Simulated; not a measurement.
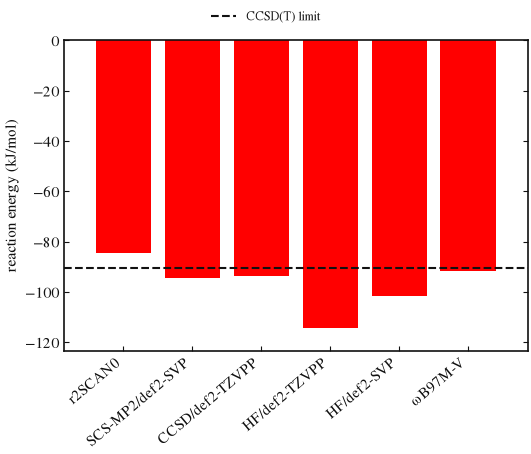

Electronic reaction energy of B₂SiH₆ (BB[SiH3]) + CH₆OSSi (OC[SiH2]S) → CH₈OSSi₂ ([SiH3]OC[SiH2]S) + B₂H₄ (BB) (SMILES in brackets) at several levels (functionals in def2-TZVPP unless a basis is named), isolated molecules at PBE0-D4 triple-zeta geometries, minima by their frequencies, no zero-point or thermal terms. The line is frozen-core CCSD(T) at the basis limit (MP2 extrapolated from triple and quadruple zeta, plus CCSD(T) less MP2 in a smaller set). No dispersion term is added to r2SCAN0. The distance of SCS-MP2/def2-SVP, CCSD/def2-TZVPP and HF/def2-SVP to the limit includes basis error.

Question: Which level comes closest to the line (CCSD(T) limit), and which misses most?

Answer: Closest ωB97M-V (−91.6 kJ/mol), against −90.6 kJ/mol; farthest HF/def2-TZVPP (−114.2 kJ/mol).

Question: What range do the values span, the line included?

Answer: From −114.2 kJ/mol (HF/def2-TZVPP) to −84.5 kJ/mol (r2SCAN0).

Caveats: one conformer of each flexible molecule.
